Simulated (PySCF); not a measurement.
# H8P2SSi2: core binding energies at several levels of theory, part 2 of 4

PySCF 2.14.0. Atoms count from 0.

## 5. Core holes by ΔSCF: PBE0, X2C

What the job is given:

```
{"job": {"kind": "xps", "xc": "PBE0"}, "charge": 0, "multiplicity": 1}
Si    -1.680074    -1.342192    -0.576102
S     -0.437504    -0.210350    -1.924026
Si     1.062040     0.540895    -0.569809
P      0.419187     2.268334     0.742515
P      1.709701    -1.105818     0.845827
H     -2.961573    -1.559336    -1.304452
H     -1.932379    -0.576715     0.681110
H     -1.064512    -2.656738    -0.234592
H      2.149182     1.035529    -1.464501
H     -0.761494     1.600482     1.190272
H     -0.246320     2.941243    -0.327452
H      2.843509    -0.364418     1.300931
H      2.435943    -1.813726    -0.159281
```

With the program's defaults for keys left out, this is: delta-SCF UKS PBE0, pcX-2 on the ionised atom, pcseg-1 elsewhere, spin-free X2C.

Output:

```text
ground state, core basis on atom 0 (Si), 172 functions
  cycle   1  E = -1667.64326266  |g| = 2.57e-01
  cycle   2  E = -1667.63958976  |g| = 2.79e-01
  cycle   3  E = -1667.66574337  |g| = 3.19e-02
  cycle   4  E = -1667.66604161  |g| = 1.43e-02
  cycle   5  E = -1667.66611738  |g| = 1.45e-03
  cycle   6  E = -1667.66611612  |g| = 3.84e-04
  E(ground) = -1667.66562720 Eh
hole in Si 1s of atom 0
  cycle   1  E = -1598.78031527  |g| = 4.38e+00
  cycle   2  E = -1598.80394668  |g| = 2.07e+00
  cycle   3  E = -1599.45020352  |g| = 7.68e-01
  cycle   4  E = -1599.81391273  |g| = 2.78e-01
  cycle   5  E = -1599.86344461  |g| = 8.18e-02
  cycle   6  E = -1599.86802481  |g| = 2.69e-02
  cycle   7  E = -1599.86855625  |g| = 5.64e-03
  cycle   8  E = -1599.86857425  |g| = 1.38e-03
  cycle   9  E = -1599.86857626  |g| = 3.42e-04
  E(ion) = -1599.86805716 Eh   <S^2> = 0.7521   hole on atom = 1.000   binding energy = 1844.866 eV
hole in Si 2p of atom 0
  cycle   1  E = -1663.39107674  |g| = 1.22e+00
  cycle   2  E = -1663.23404641  |g| = 1.08e+00
  cycle   3  E = -1663.67503946  |g| = 2.68e-01
  cycle   4  E = -1663.72447236  |g| = 8.27e-02
  cycle   5  E = -1663.72857009  |g| = 3.33e-02
  cycle   6  E = -1663.72943348  |g| = 5.80e-03
  cycle   7  E = -1663.72945461  |g| = 1.27e-03
  cycle   8  E = -1663.72945772  |g| = 6.51e-04
  cycle   9  E = -1663.72945685  |g| = 2.13e-04
  E(ion) = -1663.72897465 Eh   <S^2> = 0.7539   hole on atom = 1.002   binding energy = 107.122 eV
  2p3/2 = 106.875 eV   2p1/2 = 107.492 eV
ground state, core basis on atom 1 (S), 172 functions
  cycle   1  E = -1667.73546622  |g| = 2.76e-01
  cycle   2  E = -1667.73554063  |g| = 2.92e-02
  cycle   3  E = -1667.73552759  |g| = 2.32e-02
  cycle   4  E = -1667.73566461  |g| = 4.17e-03
  cycle   5  E = -1667.73567111  |g| = 7.80e-04
  cycle   6  E = -1667.73567013  |g| = 1.04e-04
  E(ground) = -1667.73505365 Eh
hole in S 1s of atom 1
  cycle   1  E = -1575.60288010  |g| = 5.14e+00
  cycle   2  E = -1575.87025193  |g| = 2.13e+00
  cycle   3  E = -1576.35795055  |g| = 8.89e-01
  cycle   4  E = -1576.78201848  |g| = 2.67e-01
  cycle   5  E = -1576.82838775  |g| = 6.95e-02
  cycle   6  E = -1576.83145521  |g| = 2.26e-02
  cycle   7  E = -1576.83177738  |g| = 5.74e-03
  cycle   8  E = -1576.83179773  |g| = 5.32e-04
  cycle   9  E = -1576.83179817  |g| = 2.21e-04
  E(ion) = -1576.83112491 Eh   <S^2> = 0.7516   hole on atom = 1.000   binding energy = 2473.622 eV
hole in S 2p of atom 1
  cycle   1  E = -1661.09139917  |g| = 1.52e+00
  cycle   2  E = -1660.97882556  |g| = 1.24e+00
  cycle   3  E = -1661.49339201  |g| = 2.56e-01
  cycle   4  E = -1661.53523547  |g| = 1.08e-01
  cycle   5  E = -1661.54360344  |g| = 3.38e-02
  cycle   6  E = -1661.54428944  |g| = 4.46e-03
  cycle   7  E = -1661.54430267  |g| = 1.28e-03
  cycle   8  E = -1661.54430290  |g| = 1.83e-04
  E(ion) = -1661.54362379 Eh   <S^2> = 0.7523   hole on atom = 1.001   binding energy = 168.477 eV
  2p3/2 = 168.152 eV   2p1/2 = 169.373 eV
ground state, core basis on atom 2 (Si), 172 functions
  cycle   1  E = -1667.66696973  |g| = 2.08e-01
  cycle   2  E = -1667.66695061  |g| = 3.19e-02
  cycle   3  E = -1667.66686913  |g| = 3.16e-02
  cycle   4  E = -1667.66715585  |g| = 3.89e-03
  cycle   5  E = -1667.66716228  |g| = 3.52e-04
  E(ground) = -1667.66638402 Eh
hole in Si 1s of atom 2
  cycle   1  E = -1598.76607952  |g| = 4.39e+00
  cycle   2  E = -1598.60189082  |g| = 2.20e+00
  cycle   3  E = -1599.11200203  |g| = 1.02e+00
  cycle   4  E = -1599.79218642  |g| = 3.49e-01
  cycle   5  E = -1599.87574630  |g| = 3.59e-02
  cycle   6  E = -1599.87612084  |g| = 1.50e-02
  cycle   7  E = -1599.87628474  |g| = 4.97e-03
  cycle   8  E = -1599.87630260  |g| = 1.02e-03
  cycle   9  E = -1599.87630447  |g| = 2.95e-04
  E(ion) = -1599.87550472 Eh   <S^2> = 0.7523   hole on atom = 1.000   binding energy = 1844.684 eV
hole in Si 2p of atom 2
  cycle   1  E = -1663.37935854  |g| = 1.24e+00
  cycle   2  E = -1662.99980657  |g| = 1.29e+00
  cycle   3  E = -1663.65493244  |g| = 3.37e-01
  cycle   4  E = -1663.73239604  |g| = 8.74e-02
  cycle   5  E = -1663.73737749  |g| = 1.72e-02
  cycle   6  E = -1663.73759034  |g| = 4.80e-03
  cycle   7  E = -1663.73760721  |g| = 1.10e-03
  cycle   8  E = -1663.73760932  |g| = 5.20e-04
  cycle   9  E = -1663.73760961  |g| = 1.70e-04
  E(ion) = -1663.73678184 Eh   <S^2> = 0.7539   hole on atom = 1.002   binding energy = 106.930 eV
  2p3/2 = 106.698 eV   2p1/2 = 107.315 eV
ground state, core basis on atom 3 (P), 172 functions
  cycle   1  E = -1667.69466033  |g| = 2.41e-01
  cycle   2  E = -1667.69474048  |g| = 2.23e-02
  cycle   3  E = -1667.69475446  |g| = 1.26e-02
  cycle   4  E = -1667.69477941  |g| = 2.60e-03
  cycle   5  E = -1667.69478012  |g| = 3.96e-04
  E(ground) = -1667.69409632 Eh
hole in P 1s of atom 3
  cycle   1  E = -1587.62627474  |g| = 4.76e+00
  cycle   2  E = -1586.62677132  |g| = 2.37e+00
  cycle   3  E = -1584.64217453  |g| = 1.79e+00
  cycle   4  E = -1588.62842680  |g| = 4.31e-01
  cycle   5  E = -1588.74737462  |g| = 2.08e-01
  cycle   6  E = -1588.77689212  |g| = 6.73e-02
  cycle   7  E = -1588.77994388  |g| = 2.58e-02
  cycle   8  E = -1588.78038016  |g| = 4.99e-03
  cycle   9  E = -1588.78039535  |g| = 1.36e-03
  cycle  10  E = -1588.78039849  |g| = 5.00e-04
  E(ion) = -1588.77972980 Eh   <S^2> = 0.7519   hole on atom = 1.000   binding energy = 2147.369 eV
hole in P 2p of atom 3
  cycle   1  E = -1662.30073030  |g| = 1.37e+00
  cycle   2  E = -1662.00243284  |g| = 1.24e+00
  cycle   3  E = -1662.61142362  |g| = 3.16e-01
  cycle   4  E = -1662.68284358  |g| = 1.15e-01
  cycle   5  E = -1662.69099928  |g| = 4.43e-02
  cycle   6  E = -1662.69231022  |g| = 7.84e-03
  cycle   7  E = -1662.69235536  |g| = 2.50e-03
  cycle   8  E = -1662.69235782  |g| = 5.71e-04
  cycle   9  E = -1662.69235911  |g| = 2.80e-04
  E(ion) = -1662.69167731 Eh   <S^2> = 0.7528   hole on atom = 1.002   binding energy = 136.123 eV
  2p3/2 = 135.885 eV   2p1/2 = 136.766 eV
```

Run time: 1.9 min. Hardware: 1 thread of Intel Xeon at 2.70GHz, shared host; peak memory 0.81 GiB.

The holes in one table. −ε is the ground-state orbital energy:

```csv
hole,stands for,environment,ΔSCF (eV; 2p as the shell's mean),−ε (eV),⟨S²⟩
Si1s on Si0,Si0,"silicon bonded to S, 3 H",1844.87,1807.4,0.752
Si2p on Si0,Si0,"silicon bonded to S, 3 H",107.08,100.3,0.754
S1s on S1,S1,sulfur bonded to 2 Si,2473.62,2429.7,0.752
S2p on S1,S1,sulfur bonded to 2 Si,168.56,161.5,0.752
Si1s on Si2,Si2,"silicon bonded to 2 P, S, H",1844.68,1807.9,0.752
Si2p on Si2,Si2,"silicon bonded to 2 P, S, H",106.90,100.7,0.754
P1s on P3,"P3, P4","phosphorus bonded to Si, 2 H",2147.37,2106.6,0.752
P2p on P3,"P3, P4","phosphorus bonded to Si, 2 H",136.18,129.1,0.753
```

Each hole run stands for the others of its class of like atoms.

With the spin-orbit splitting: Si0 2p3/2 106.87, 2p1/2 107.49 eV; S1 2p3/2 168.15, 2p1/2 169.37 eV; Si2 2p3/2 106.70, 2p1/2 107.31 eV; P3 2p3/2 135.89, 2p1/2 136.77 eV. The table gives each 2p level as the mean over the whole 2p shell (two parts 2p3/2, one part 2p1/2), which differs a little from the single hole in the log.

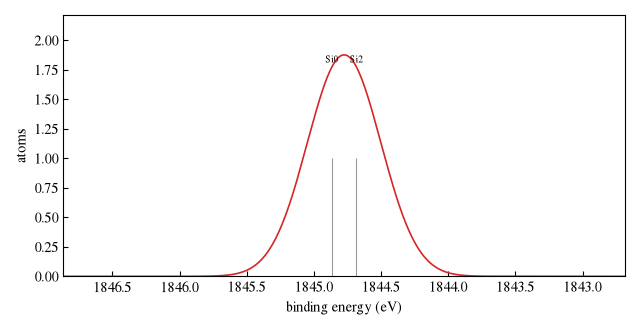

The Si1s photoelectron lines, weighted by the number of atoms. Lines are broadened to a width of 0.60 eV (Gaussian).

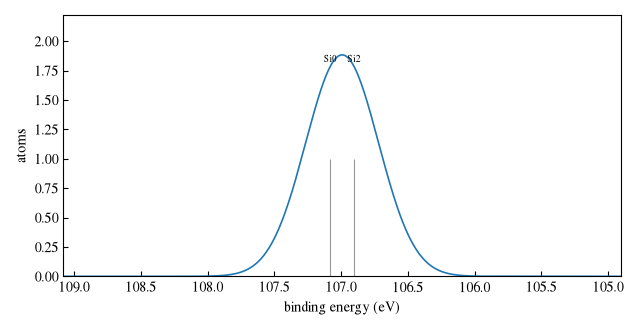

The Si2p photoelectron lines, weighted by the number of atoms. Lines are broadened to a width of 0.60 eV (Gaussian).

## 6. Core holes by ΔSCF: PBE, X2C

Same as in step 5 but for these lines:

```diff
@@ -1,2 +1,2 @@
-{"job": {"kind": "xps", "xc": "PBE0"}, "charge": 0, "multiplicity": 1}
+{"job": {"kind": "xps", "xc": "PBE"}, "charge": 0, "multiplicity": 1}
 Si    -1.680074    -1.342192    -0.576102
```

With the program's defaults for keys left out, this is: delta-SCF UKS PBE, pcX-2 on the ionised atom, pcseg-1 elsewhere, spin-free X2C.

Output:

```text
ground state, core basis on atom 0 (Si), 172 functions
  cycle   1  E = -1667.49706982  |g| = 2.84e-01
  cycle   2  E = -1667.46951398  |g| = 4.00e-01
  cycle   3  E = -1667.52305709  |g| = 6.83e-02
  cycle   4  E = -1667.52460051  |g| = 2.77e-02
  cycle   5  E = -1667.52487944  |g| = 5.77e-03
  cycle   6  E = -1667.52489499  |g| = 1.69e-03
  cycle   7  E = -1667.52489184  |g| = 5.18e-04
  cycle   8  E = -1667.52489399  |g| = 1.29e-04
  E(ground) = -1667.52429050 Eh
hole in Si 1s of atom 0
  cycle   1  E = -1598.67360474  |g| = 4.42e+00
  cycle   2  E = -1594.67760513  |g| = 3.26e+00
  cycle   3  E = -1580.46645586  |g| = 3.48e+00
  cycle   4  E = -1599.39102343  |g| = 7.05e-01
  cycle   5  E = -1598.72494518  |g| = 1.21e+00
  cycle   6  E = -1599.74351133  |g| = 1.94e-01
  cycle   7  E = -1599.75062425  |g| = 1.59e-01
  cycle   8  E = -1599.77076192  |g| = 3.07e-02
  cycle   9  E = -1599.77145410  |g| = 9.60e-03
  cycle  10  E = -1599.77151914  |g| = 3.45e-03
  cycle  11  E = -1599.77152724  |g| = 8.14e-04
  cycle  12  E = -1599.77152607  |g| = 2.60e-04
  E(ion) = -1599.77088002 Eh   <S^2> = 0.7516   hole on atom = 1.000   binding energy = 1843.664 eV
hole in Si 2p of atom 0
  cycle   1  E = -1663.25989969  |g| = 1.23e+00
  cycle   2  E = -1660.27365049  |g| = 2.27e+00
  cycle   3  E = -1663.30391774  |g| = 5.80e-01
  cycle   4  E = -1663.55856379  |g| = 2.47e-01
  cycle   5  E = -1663.59041161  |g| = 1.25e-01
  cycle   6  E = -1663.60092001  |g| = 3.70e-02
  cycle   7  E = -1663.60188484  |g| = 1.23e-02
  cycle   8  E = -1663.60196807  |g| = 6.05e-03
  cycle   9  E = -1663.60199786  |g| = 1.22e-03
  cycle  10  E = -1663.60199754  |g| = 3.05e-04
  E(ion) = -1663.60140064 Eh   <S^2> = 0.7523   hole on atom = 1.002   binding energy = 106.747 eV
  2p3/2 = 106.488 eV   2p1/2 = 107.114 eV
ground state, core basis on atom 1 (S), 172 functions
  cycle   1  E = -1667.59425331  |g| = 3.53e-01
  cycle   2  E = -1667.59416518  |g| = 4.93e-02
  cycle   3  E = -1667.59371674  |g| = 5.47e-02
  cycle   4  E = -1667.59457689  |g| = 1.12e-02
  cycle   5  E = -1667.59462217  |g| = 3.35e-03
  cycle   6  E = -1667.59462847  |g| = 5.69e-04
  cycle   7  E = -1667.59462719  |g| = 1.31e-04
  E(ground) = -1667.59381294 Eh
hole in S 1s of atom 1
  cycle   1  E = -1575.50267389  |g| = 5.18e+00
  cycle   2  E = -1573.31224848  |g| = 3.04e+00
  cycle   3  E = -1563.19122766  |g| = 2.82e+00
  cycle   4  E = -1574.83293616  |g| = 1.25e+00
  cycle   5  E = -1576.33966859  |g| = 6.89e-01
  cycle   6  E = -1576.61638884  |g| = 4.04e-01
  cycle   7  E = -1576.72972434  |g| = 1.20e-01
  cycle   8  E = -1576.73661124  |g| = 7.28e-02
  cycle   9  E = -1576.74021689  |g| = 2.30e-02
  cycle  10  E = -1576.74053157  |g| = 7.92e-03
  cycle  11  E = -1576.74057425  |g| = 2.58e-03
  cycle  12  E = -1576.74057765  |g| = 6.10e-04
  cycle  13  E = -1576.74057828  |g| = 1.57e-04
  E(ion) = -1576.73971048 Eh   <S^2> = 0.7512   hole on atom = 1.000   binding energy = 2472.266 eV
hole in S 2p of atom 1
  cycle   1  E = -1660.96252789  |g| = 1.54e+00
  cycle   2  E = -1659.15908012  |g| = 2.09e+00
  cycle   3  E = -1661.07720243  |g| = 6.30e-01
  cycle   4  E = -1661.35785480  |g| = 2.81e-01
  cycle   5  E = -1661.40670193  |g| = 1.29e-01
  cycle   6  E = -1661.41797359  |g| = 2.93e-02
  cycle   7  E = -1661.41849316  |g| = 1.13e-02
  cycle   8  E = -1661.41857980  |g| = 2.46e-03
  cycle   9  E = -1661.41858508  |g| = 7.29e-04
  cycle  10  E = -1661.41858666  |g| = 1.53e-04
  E(ion) = -1661.41770804 Eh   <S^2> = 0.7514   hole on atom = 1.001   binding energy = 168.060 eV
  2p3/2 = 167.751 eV   2p1/2 = 168.984 eV
ground state, core basis on atom 2 (Si), 172 functions
  cycle   1  E = -1667.52533208  |g| = 2.67e-01
  cycle   2  E = -1667.52508992  |g| = 5.07e-02
  cycle   3  E = -1667.52425501  |g| = 6.61e-02
  cycle   4  E = -1667.52554186  |g| = 1.16e-02
  cycle   5  E = -1667.52559216  |g| = 1.05e-03
  cycle   6  E = -1667.52559254  |g| = 2.86e-04
  E(ground) = -1667.52458427 Eh
hole in Si 1s of atom 2
  cycle   1  E = -1598.66041521  |g| = 4.42e+00
  cycle   2  E = -1597.27726652  |g| = 2.85e+00
  cycle   3  E = -1597.70340917  |g| = 1.55e+00
  cycle   4  E = -1599.45238353  |g| = 6.85e-01
  cycle   5  E = -1599.77028312  |g| = 1.34e-01
  cycle   6  E = -1599.77202406  |g| = 9.50e-02
  cycle   7  E = -1599.77824220  |g| = 3.72e-02
  cycle   8  E = -1599.77927452  |g| = 6.77e-03
  cycle   9  E = -1599.77930366  |g| = 2.76e-03
  cycle  10  E = -1599.77930903  |g| = 5.56e-04
  cycle  11  E = -1599.77930919  |g| = 1.59e-04
  E(ion) = -1599.77828208 Eh   <S^2> = 0.7517   hole on atom = 1.000   binding energy = 1843.471 eV
hole in Si 2p of atom 2
  cycle   1  E = -1663.24927225  |g| = 1.25e+00
  cycle   2  E = -1662.04143640  |g| = 1.83e+00
  cycle   3  E = -1663.40893317  |g| = 5.11e-01
  cycle   4  E = -1663.58006483  |g| = 2.08e-01
  cycle   5  E = -1663.60896511  |g| = 4.27e-02
  cycle   6  E = -1663.61011194  |g| = 1.65e-02
  cycle   7  E = -1663.61030251  |g| = 5.08e-03
  cycle   8  E = -1663.61031683  |g| = 2.44e-03
  cycle   9  E = -1663.61032375  |g| = 3.62e-04
  E(ion) = -1663.60925203 Eh   <S^2> = 0.7523   hole on atom = 1.002   binding energy = 106.542 eV
  2p3/2 = 106.301 eV   2p1/2 = 106.926 eV
ground state, core basis on atom 3 (P), 172 functions
  cycle   1  E = -1667.55339107  |g| = 3.09e-01
  cycle   2  E = -1667.55343587  |g| = 3.86e-02
  cycle   3  E = -1667.55330382  |g| = 3.38e-02
  cycle   4  E = -1667.55356470  |g| = 1.21e-02
  cycle   5  E = -1667.55361441  |g| = 1.80e-03
  cycle   6  E = -1667.55361799  |g| = 2.69e-04
  E(ground) = -1667.55272433 Eh
hole in P 1s of atom 3
  cycle   1  E = -1587.52331451  |g| = 4.79e+00
  cycle   2  E = -1583.36294916  |g| = 3.19e+00
  cycle   3  E = -1571.01013778  |g| = 2.70e+00
  cycle   4  E = -1583.52116751  |g| = 2.13e+00
  cycle   5  E = -1588.47964000  |g| = 5.70e-01
  cycle   6  E = -1587.12829337  |g| = 9.50e-01
  cycle   7  E = -1588.66149757  |g| = 1.90e-01
  cycle   8  E = -1588.68004540  |g| = 9.20e-02
  cycle   9  E = -1588.68606458  |g| = 2.35e-02
  cycle  10  E = -1588.68637226  |g| = 1.28e-02
  cycle  11  E = -1588.68648224  |g| = 5.67e-03
  cycle  12  E = -1588.68650446  |g| = 1.96e-03
  cycle  13  E = -1588.68650738  |g| = 7.00e-04
  cycle  14  E = -1588.68650775  |g| = 1.47e-04
  E(ion) = -1588.68564222 Eh   <S^2> = 0.7514   hole on atom = 1.000   binding energy = 2146.083 eV
hole in P 2p of atom 3
  cycle   1  E = -1662.17115731  |g| = 1.38e+00
  cycle   2  E = -1658.37148729  |g| = 2.32e+00
  cycle   3  E = -1661.92740391  |g| = 8.46e-01
  cycle   4  E = -1662.54382691  |g| = 1.92e-01
  cycle   5  E = -1662.54887973  |g| = 1.45e-01
  cycle   6  E = -1662.56486955  |g| = 3.79e-02
  cycle   7  E = -1662.56590457  |g| = 1.15e-02
  cycle   8  E = -1662.56600315  |g| = 3.74e-03
  cycle   9  E = -1662.56601073  |g| = 1.14e-03
  cycle  10  E = -1662.56601089  |g| = 2.86e-04
  E(ion) = -1662.56512732 Eh   <S^2> = 0.7517   hole on atom = 1.002   binding energy = 135.719 eV
  2p3/2 = 135.489 eV   2p1/2 = 136.380 eV
```

Run time: 58 s. Hardware: 1 thread of Intel Xeon at 2.70GHz, shared host; peak memory 0.65 GiB.

The holes in one table. −ε is the ground-state orbital energy:

```csv
hole,stands for,environment,ΔSCF (eV; 2p as the shell's mean),−ε (eV),⟨S²⟩
Si1s on Si0,Si0,"silicon bonded to S, 3 H",1843.66,1784.2,0.752
Si2p on Si0,Si0,"silicon bonded to S, 3 H",106.70,94.8,0.752
S1s on S1,S1,sulfur bonded to 2 Si,2472.27,2402.9,0.751
S2p on S1,S1,sulfur bonded to 2 Si,168.16,154.8,0.751
Si1s on Si2,Si2,"silicon bonded to 2 P, S, H",1843.47,1784.6,0.752
Si2p on Si2,Si2,"silicon bonded to 2 P, S, H",106.51,95.1,0.752
P1s on P3,"P3, P4","phosphorus bonded to Si, 2 H",2146.08,2081.6,0.751
P2p on P3,"P3, P4","phosphorus bonded to Si, 2 H",135.79,123.0,0.752
```

Each hole run stands for the others of its class of like atoms.

With the spin-orbit splitting: Si0 2p3/2 106.49, 2p1/2 107.11 eV; S1 2p3/2 167.75, 2p1/2 168.98 eV; Si2 2p3/2 106.30, 2p1/2 106.93 eV; P3 2p3/2 135.49, 2p1/2 136.38 eV. The table gives each 2p level as the mean over the whole 2p shell (two parts 2p3/2, one part 2p1/2), which differs a little from the single hole in the log.

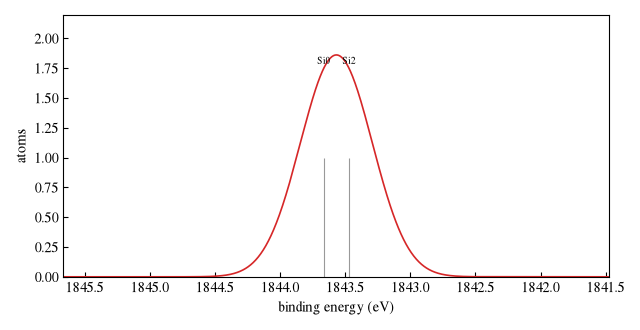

The Si1s photoelectron lines, weighted by the number of atoms. Lines are broadened to a width of 0.60 eV (Gaussian).

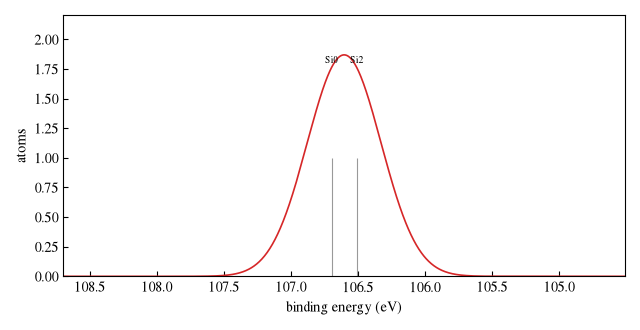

The Si2p photoelectron lines, weighted by the number of atoms. Lines are broadened to a width of 0.60 eV (Gaussian).

[end of part 2 of 4]
